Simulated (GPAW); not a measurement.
## C/Pt(100): dipole along the normal against field, fitted and tested on a withheld row

System: C/Pt(100), 4 Pt and 1 C in the cell. Cell as run: a = 2.772, b = 2.772, c = 24.688 Å, angles 90.0, 90.0, 90.0°, 5 atoms. From the study “Screening of a field by C/Pt(100)”.

Method: GPAW, PAW setups; slab in vacuum, relaxation; induced dipole against applied field (GPAW 26.7.0). Settings shared by all rows: cutoff 500 eV. The in-plane lattice was kept as typed, which isn't the functional's own and leaves some strain; spin-orbit coupling and temperature are left out.

Results; the value marked ? is withheld:

| field (V/Å) | dipole along the normal (e·Å) |
| --- | --- |
| -0.2 | -0.0966 |
| -0.1 | ? |
| -0.05 | -0.0361 |
| 0 | -0.0159 |
| 0.05 | 0.0043 |
| 0.1 | 0.0245 |
| 0.2 | 0.0648 |
| 0.3 | 0.1054 |

Fit the rows given and predict the dipole along the normal at field = -0.1 V/Å.

**Law.** In a weak field the induced dipole is proportional to the field, so the points should lie on a straight line whose intercept is the permanent dipole. In symbols, p = c0 + c1 F, with dipole along the normal in e·Å.

**Fit.** Least squares on 7 rows: the means are 0.0571429 for F and 0.0072 for the value; the sums about the means are Sxx = 0.162143 and Sxy = 0.06549. So c1 = Sxy/Sxx = 0.403903 and c0 = 0.0072 − c1 × 0.0571429 = -0.01588.

| field (V/Å) | computed | fit | computed − fit |
| --- | --- | --- | --- |
| -0.2 | -0.0966 | -0.09666 | 0.00006 |
| -0.05 | -0.0361 | -0.03608 | -0.00002 |
| 0 | -0.0159 | -0.01588 | -0.00002 |
| 0.05 | 0.0043 | 0.00432 | -0.00002 |
| 0.1 | 0.0245 | 0.02451 | -0.00001 |
| 0.2 | 0.0648 | 0.06490 | -0.00010 |
| 0.3 | 0.1054 | 0.10529 | 0.00011 |

The slope, 0.404 e Å²/V, is the response of the cell; times 14.40 eV Å it is a polarisability volume α of 5.82 Å³. Over the cell's area of 7.683 Å², 4πα/A = 9.51 Å, which in a slab model is d (1 − 1/ε).

**Prediction.** At field = -0.1 V/Å the law predicts -0.05627 e·Å. The computed value is -0.0562 e·Å, within one unit of its last digit of the prediction. The row lies between fitted rows, so this is an interpolation. The miss is of the size of the rounding of the printed values.

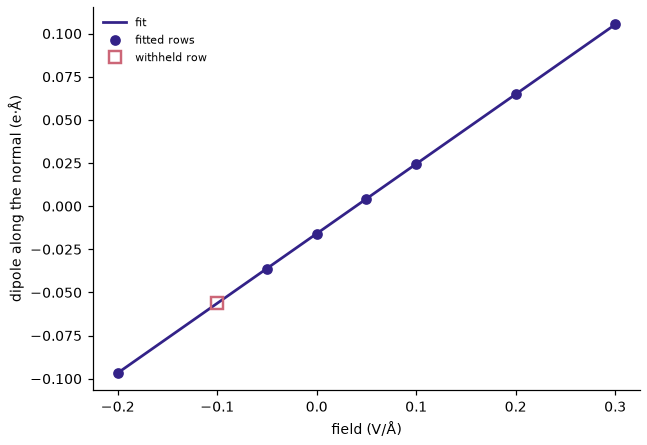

The rows, the fitted law and the withheld row.

Wall times in the study that this comes from, which may hold more runs than are used here (GPAW, whole script, PBE, Pt4C, 5 atoms, k-mesh 11×11, cutoff 500 eV): 8 runs, 3.1 to 12 min each, on 1 thread of Arm Neoverse V1, shared host.

[Hosts, paths, dates, database ids (printed as entryN), source tags and the programs' standing remarks are cut or masked in the printed files.]
